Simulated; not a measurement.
# Molecular dynamics, with input and output: C$_{3}$H$_{9}$NO (part 3 of 3)

The same run, continued: C$_{3}$H$_{9}$NO, SMILES CC(N)CO; RKS PBE/def2-SVP. The geometry comes from this level: PBE0-D4/def2-TZVP.

Geometry of the input (Å):
```
C  -1.3704  0.4960  0.0666
C  -0.2016  -0.4456  -0.1501
N  0.3612  -0.8239  1.1451
C  0.9225  0.2181  -0.9397
O  1.4941  1.2777  -0.2188
H  -1.0416  1.4001  0.5823
H  -2.1530  0.0199  0.6641
H  -1.8103  0.7877  -0.8889
H  -0.5508  -1.3150  -0.7286
H  0.9639  -1.6334  1.0608
H  -0.3658  -1.0510  1.8103
H  1.6814  -0.5413  -1.1895
H  0.5378  0.6187  -1.8816
H  1.5196  0.9629  0.6968
```

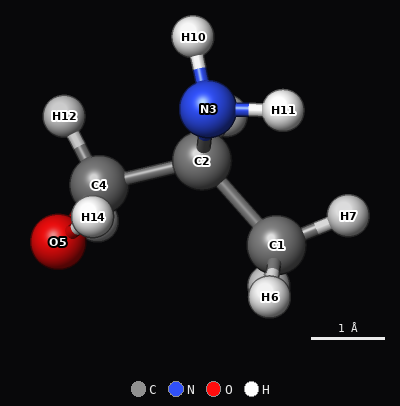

The geometry at step 25 of the log (ball-and-stick view, seen at a tilt; atoms are numbered from 1 in the order of the input).

### Trajectory as extended XYZ, continued
```
14
Properties=species:S:1:pos:R:3:forces:R:3 step=20 time_fs=10.0 energy=-6780.59995 temperature=366.4
C    -1.3990    0.4832    0.1315    0.1152  -0.3921  -3.0790
C    -0.1366   -0.3767   -0.1546   -1.9750  -2.6686   0.0217
N     0.3412   -0.8485    1.2034   -0.2508   0.9206  -1.0768
C     0.9390    0.2216   -0.9868    1.7813  -0.6118   1.2289
O     1.5106    1.2859   -0.2559    0.2229   0.4654  -1.0253
H    -1.2581    1.3606    0.7416    0.3002   0.5216   0.8617
H    -2.2305   -0.1598    0.4327   -0.2711  -0.1634   0.6640
H    -1.7632    0.8789   -0.8752    0.2880  -0.1513   0.7016
H    -0.4559   -1.3271   -0.8020   -0.0151   1.3683   0.9272
H     0.7657   -1.7659    1.1197    0.7424  -0.4915  -0.2918
H    -0.5535   -1.1028    1.6104   -0.3893   0.0485   0.8690
H     1.6918   -0.6466   -1.1710   -0.4493   0.8878  -0.0271
H     0.5757    0.5336   -1.9640   -0.2379   0.4159  -0.5766
H     1.3986    0.9808    0.6547    0.1385  -0.1495   0.8025
14
Properties=species:S:1:pos:R:3:forces:R:3 step=21 time_fs=10.5 energy=-6780.68188 temperature=418.3
C    -1.4020    0.4817    0.1295    0.6670   0.0118  -2.4004
C    -0.1370   -0.3782   -0.1539   -1.8212  -2.1978   0.1341
N     0.3398   -0.8497    1.2059   -0.3866   0.8495  -1.0807
C     0.9436    0.2220   -0.9880    1.3429  -0.4063   1.2142
O     1.5115    1.2867   -0.2582    0.2612   0.4556  -0.9411
H    -1.2684    1.3567    0.7653    0.2831   0.2002   0.5712
H    -2.2212   -0.1568    0.4352   -0.5767  -0.4170   0.7034
H    -1.7508    0.8793   -0.8599    0.0837   0.0335   0.2689
H    -0.4582   -1.3041   -0.7936   -0.0935   0.9748   0.7268
H     0.7651   -1.7675    1.1136    0.6721  -0.4572  -0.2296
H    -0.5630   -1.0983    1.6101   -0.1781   0.0399   0.8010
H     1.6823   -0.6354   -1.1753   -0.1710   0.6093  -0.0440
H     0.5788    0.5308   -1.9688   -0.2330   0.4151  -0.4860
H     1.3949    0.9802    0.6525    0.1501  -0.1115   0.7622
14
Properties=species:S:1:pos:R:3:forces:R:3 step=22 time_fs=11.0 energy=-6780.73293 temperature=450.5
C    -1.4049    0.4802    0.1271    1.1871   0.3557  -1.5736
C    -0.1377   -0.3802   -0.1532   -1.6176  -1.6098   0.3187
N     0.3384   -0.8507    1.2081   -0.5198   0.6995  -1.0731
C     0.9484    0.2223   -0.9890    0.8261  -0.1249   1.1585
O     1.5125    1.2877   -0.2607    0.2909   0.4201  -0.7647
H    -1.2781    1.3532    0.7904    0.2666  -0.1360   0.2425
H    -2.2133   -0.1548    0.4394   -0.8300  -0.6293   0.7192
H    -1.7381    0.8797   -0.8439   -0.1451   0.2577  -0.2436
H    -0.4608   -1.2786   -0.7834   -0.2118   0.4665   0.4463
H     0.7660   -1.7701    1.1069    0.5608  -0.3508  -0.1550
H    -0.5729   -1.0937    1.6117    0.0744   0.0355   0.7099
H     1.6725   -0.6227   -1.1797    0.1576   0.2679  -0.0751
H     0.5813    0.5291   -1.9748   -0.2095   0.3958  -0.3425
H     1.3915    0.9793    0.6521    0.1706  -0.0479   0.6326
14
Properties=species:S:1:pos:R:3:forces:R:3 step=23 time_fs=11.5 energy=-6780.73779 temperature=453.4
C    -1.4075    0.4789    0.1244    1.6214   0.5814  -0.6508
C    -0.1388   -0.3824   -0.1524   -1.3588  -0.9075   0.5847
N     0.3369   -0.8516    1.2102   -0.6330   0.4958  -1.0666
C     0.9535    0.2226   -0.9897    0.2526   0.2145   1.0765
O     1.5135    1.2887   -0.2633    0.3115   0.3653  -0.5195
H    -1.2871    1.3494    0.8161    0.2555  -0.4456  -0.0932
H    -2.2073   -0.1543    0.4453   -0.9968  -0.7708   0.6971
H    -1.7257    0.8808   -0.8285   -0.3840   0.5082  -0.7997
H    -0.4639   -1.2521   -0.7722   -0.3743  -0.1555   0.0803
H     0.7682   -1.7735    1.0998    0.4199  -0.1901  -0.0705
H    -0.5826   -1.0890    1.6150    0.3379   0.0298   0.6081
H     1.6630   -0.6094   -1.1844    0.5219  -0.1221  -0.1200
H     0.5834    0.5282   -1.9817   -0.1722   0.3625  -0.1626
H     1.3886    0.9783    0.6532    0.1984   0.0340   0.4363
14
Properties=species:S:1:pos:R:3:forces:R:3 step=24 time_fs=12.0 energy=-6780.69346 temperature=425.3
C    -1.4098    0.4776    0.1215    1.9224   0.6670   0.2920
C    -0.1401   -0.3849   -0.1515   -1.0475  -0.1182   0.9242
N     0.3353   -0.8525    1.2121   -0.7140   0.2679  -1.0701
C     0.9585    0.2229   -0.9902   -0.3427   0.5782   0.9815
O     1.5146    1.2897   -0.2659    0.3244   0.3004  -0.2364
H    -1.2956    1.3445    0.8415    0.2524  -0.7009  -0.4104
H    -2.2037   -0.1557    0.4528   -1.0547  -0.8213   0.6258
H    -1.7143    0.8831   -0.8150   -0.6106   0.7591  -1.3366
H    -0.4679   -1.2259   -0.7608   -0.5774  -0.8657  -0.3601
H     0.7715   -1.7774    1.0926    0.2633   0.0011   0.0202
H    -0.5914   -1.0842    1.6197    0.5852   0.0193   0.5061
H     1.6547   -0.5964   -1.1893    0.8953  -0.5315  -0.1745
H     0.5850    0.5283   -1.9889   -0.1266   0.3202   0.0348
H     1.3861    0.9774    0.6553    0.2305   0.1243   0.2035
14
Properties=species:S:1:pos:R:3:forces:R:3 step=25 time_fs=12.5 energy=-6780.61316 temperature=374.7
C    -1.4117    0.4765    0.1187    2.0580   0.6317   1.1578
C    -0.1416   -0.3873   -0.1504   -0.7024   0.6927   1.3002
N     0.3336   -0.8533    1.2138   -0.7561   0.0443  -1.0884
C     0.9635    0.2233   -0.9906   -0.9126   0.9171   0.8815
O     1.5157    1.2908   -0.2686    0.3317   0.2353   0.0528
H    -1.3034    1.3380    0.8659    0.2575  -0.8882  -0.6907
H    -2.2027   -0.1590    0.4619   -0.9997  -0.7757   0.5007
H    -1.7043    0.8872   -0.8047   -0.7975   0.9726  -1.7705
H    -0.4733   -1.2019   -0.7502   -0.8023  -1.6008  -0.8361
H     0.7754   -1.7813    1.0855    0.1050   0.1982   0.1124
H    -0.5989   -1.0794    1.6256    0.7947   0.0019   0.4127
H     1.6486   -0.5847   -1.1946    1.2384  -0.9159  -0.2298
H     0.5863    0.5291   -1.9961   -0.0781   0.2737   0.2322
H     1.3841    0.9767    0.6579    0.2634   0.2130  -0.0347
14
Properties=species:S:1:pos:R:3:forces:R:3 step=26 time_fs=13.0 energy=-6780.52508 temperature=319.3
C    -1.4132    0.4755    0.1161    2.0186   0.5261   1.8446
C    -0.1433   -0.3896   -0.1490   -0.3635   1.4190   1.6415
N     0.3317   -0.8540    1.2153   -0.7570  -0.1511  -1.1223
C     0.9684    0.2239   -0.9907   -1.4026   1.1731   0.7774
O     1.5169    1.2920   -0.2713    0.3359   0.1791   0.3210
H    -1.3106    1.3293    0.8887    0.2700  -1.0034  -0.9226
H    -2.2041   -0.1642    0.4722   -0.8474  -0.6460   0.3265
H    -1.6963    0.8936   -0.7987   -0.9190   1.1056  -2.0155
H    -0.4806   -1.1816   -0.7417   -1.0104  -2.2573  -1.2762
H     0.7795   -1.7847    1.0786   -0.0426   0.3796   0.2012
H    -0.6045   -1.0746    1.6326    0.9518  -0.0229   0.3338
H     1.6455   -0.5751   -1.2005    1.5040  -1.2205  -0.2726
H     0.5875    0.5305   -2.0027   -0.0316   0.2270   0.4145
H     1.3828    0.9766    0.6605    0.2938   0.2917  -0.2513
14
Properties=species:S:1:pos:R:3:forces:R:3 step=27 time_fs=13.5 energy=-6780.46324 temperature=280.4
C    -1.4143    0.4746    0.1139    1.8191   0.4098   2.2746
C    -0.1450   -0.3917   -0.1473   -0.0877   1.9345   1.8550
N     0.3297   -0.8548    1.2166   -0.7177  -0.3007  -1.1700
C     0.9729    0.2248   -0.9907   -1.7624   1.2922   0.6647
O     1.5181    1.2931   -0.2739    0.3391   0.1387   0.5475
H    -1.3171    1.3183    0.9093    0.2883  -1.0484  -1.0996
H    -2.2074   -0.1709    0.4832   -0.6271  -0.4562   0.1164
H    -1.6904    0.9026   -0.7975   -0.9590   1.1242  -2.0137
H    -0.4903   -1.1667   -0.7362   -1.1471  -2.7114  -1.5882
H     0.7836   -1.7873    1.0722   -0.1695   0.5286   0.2824
H    -0.6078   -1.0698    1.6403    1.0477  -0.0546   0.2737
H     1.6459   -0.5685   -1.2070    1.6478  -1.3938  -0.2879
H     0.5885    0.5325   -2.0083    0.0095   0.1829   0.5708
H     1.3822    0.9772    0.6624    0.3190   0.3540  -0.4259
14
Properties=species:S:1:pos:R:3:forces:R:3 step=28 time_fs=14.0 energy=-6780.45227 temperature=273.5
C    -1.4150    0.4738    0.1121    1.4961   0.3267   2.4204
C    -0.1468   -0.3933   -0.1452    0.0688   2.1377   1.8595
N     0.3276   -0.8557    1.2177   -0.6409  -0.3932  -1.2287
C     0.9771    0.2259   -0.9905   -1.9602   1.2421   0.5392
O     1.5194    1.2943   -0.2765    0.3432   0.1189   0.7185
H    -1.3230    1.3047    0.9273    0.3108  -1.0277  -1.2182
H    -2.2123   -0.1787    0.4945   -0.3735  -0.2356  -0.1117
H    -1.6869    0.9144   -0.8011   -0.9178   1.0172  -1.7595
H    -0.5027   -1.1584   -0.7345   -1.1593  -2.8634  -1.6918
H     0.7872   -1.7885    1.0664   -0.2686   0.6338   0.3523
H    -0.6086   -1.0652    1.6487    1.0788  -0.0919   0.2350
H     1.6503   -0.5652   -1.2143    1.6428  -1.4046  -0.2640
H     0.5896    0.5350   -2.0125    0.0425   0.1437   0.6937
H     1.3823    0.9786    0.6634    0.3372   0.3962  -0.5449
14
Properties=species:S:1:pos:R:3:forces:R:3 step=29 time_fs=14.5 energy=-6780.49455 temperature=299.9
C    -1.4154    0.4730    0.1109    1.0987   0.2908   2.3102
C    -0.1485   -0.3945   -0.1428    0.0765   2.0005   1.6255
N     0.3253   -0.8566    1.2186   -0.5312  -0.4222  -1.2958
C     0.9809    0.2272   -0.9903   -1.9925   1.0236   0.4018
O     1.5207    1.2955   -0.2789    0.3494   0.1215   0.8260
H    -1.3281    1.2887    0.9424    0.3364  -0.9459  -1.2761
H    -2.2181   -0.1871    0.5056   -0.1180  -0.0114  -0.3396
H    -1.6855    0.9286   -0.8089   -0.8111   0.8005  -1.3029
H    -0.5180   -1.1569   -0.7368   -1.0204  -2.6852  -1.5575
H     0.7902   -1.7883    1.0616   -0.3348   0.6877   0.4078
H    -0.6068   -1.0608    1.6576    1.0452  -0.1333   0.2193
H     1.6587   -0.5653   -1.2221    1.4888  -1.2536  -0.1970
H     0.5908    0.5377   -2.0151    0.0657   0.1105   0.7786
H     1.3833    0.9810    0.6630    0.3474   0.4163  -0.6004
14
Properties=species:S:1:pos:R:3:forces:R:3 step=30 time_fs=15.0 energy=-6780.56918 temperature=346.7
C    -1.4156    0.4723    0.1101    0.6770   0.2885   2.0097
C    -0.1502   -0.3954   -0.1400   -0.0523   1.5824   1.1917
N     0.3230   -0.8576    1.2193   -0.3952  -0.3857  -1.3694
C     0.9843    0.2288   -0.9900   -1.8842   0.6705   0.2615
O     1.5221    1.2968   -0.2813    0.3585   0.1465   0.8661
H    -1.3324    1.2704    0.9543    0.3639  -0.8075  -1.2718
H    -2.2241   -0.1955    0.5158    0.1158   0.1956  -0.5524
H    -1.6861    0.9447   -0.8198   -0.6633   0.5107  -0.7280
H    -0.5356   -1.1618   -0.7429   -0.7452  -2.2349  -1.2225
H     0.7924   -1.7863    1.0576   -0.3650   0.6864   0.4470
H    -0.6025   -1.0567    1.6671    0.9503  -0.1771   0.2271
H     1.6706   -0.5683   -1.2304    1.2126  -0.9733  -0.0926
H     0.5922    0.5408   -2.0158    0.0779   0.0840   0.8229
H     1.3851    0.9844    0.6612    0.3491   0.4137  -0.5892
```

### Summary

| quantity | value |
| --- | --- |
| outcome | finished |
| mean temperature over the second half | 327 K |
| trajectory | 30 steps, 15 fs |
| ensemble | nve |
| temperature in the input | 700 K |
| time step | 0.5 fs |
| potential energy (last step) | −6780.5692 eV |
| SCF solution under orbital rotations (last step) | stable |
| largest force (length of the vector) (last step) | 2.654 eV/Å |
| dipole moment (last step) | 3.08 D |
| hardware | 4 threads of Arm Neoverse V2, 23 GiB of memory available, shared host |
| wall time | 36 s (CPU time 2.3 min) |
| peak memory | 0.5 GiB |

### Remarks

So short a trajectory is not equilibrated.
